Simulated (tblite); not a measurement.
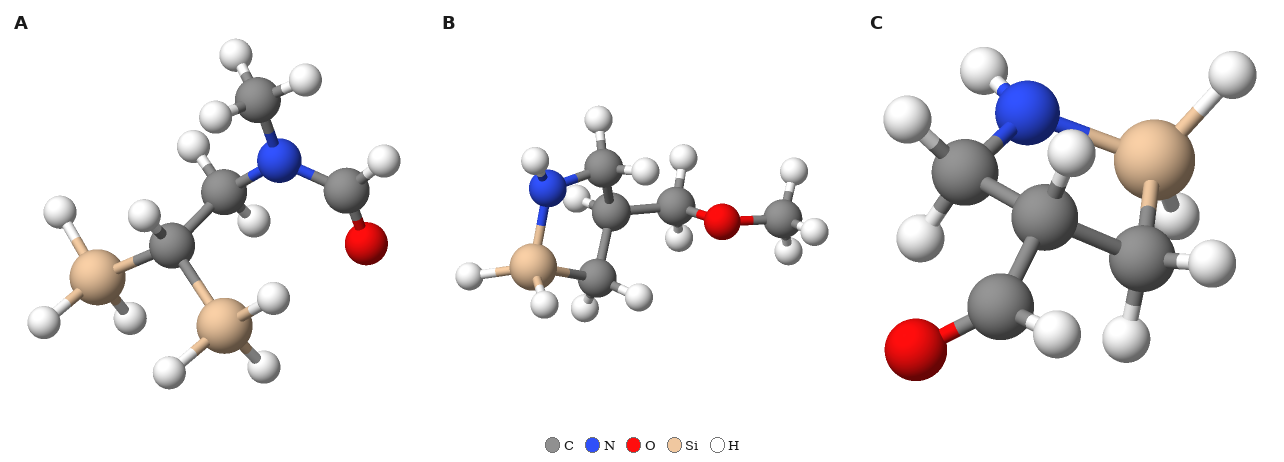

The picture comes from a calculation with tblite.

```xyz
16
charge 0, multiplicity 1
O    -2.5238   -0.8895    1.1801
C    -2.1527   -0.0966    0.3593
C    -0.8073   -0.0669   -0.2968
C     0.0620   -1.2782    0.0341
N     1.4203   -0.9075   -0.3111
Si    1.7698    0.7626   -0.1602
C    -0.0577    1.1936    0.1653
H    -2.8054    0.7448    0.0464
H    -0.9424   -0.0037   -1.3810
H    -0.0438   -1.5236    1.0990
H    -0.2508   -2.1519   -0.5458
H     2.0871   -1.6577   -0.2547
H     2.2765    1.2880   -1.4299
H     2.6138    1.1689    0.9683
H    -0.2300    1.3516    1.2302
H    -0.4232    2.0750   -0.3554
```

Which picture belongs to the input above?

Answer. C. The file holds C4H9NOSi, `O=C[C@@H]1CN[SiH2]C1`.

Timing: 3 timed runs behind this (inputs of 16 to 21 atoms) took 1.5 to 3 s of wall time each, on one thread of AMD EPYC or Intel Xeon at 2.5 GHz. The hosts were shared with other jobs, which can slow a run.
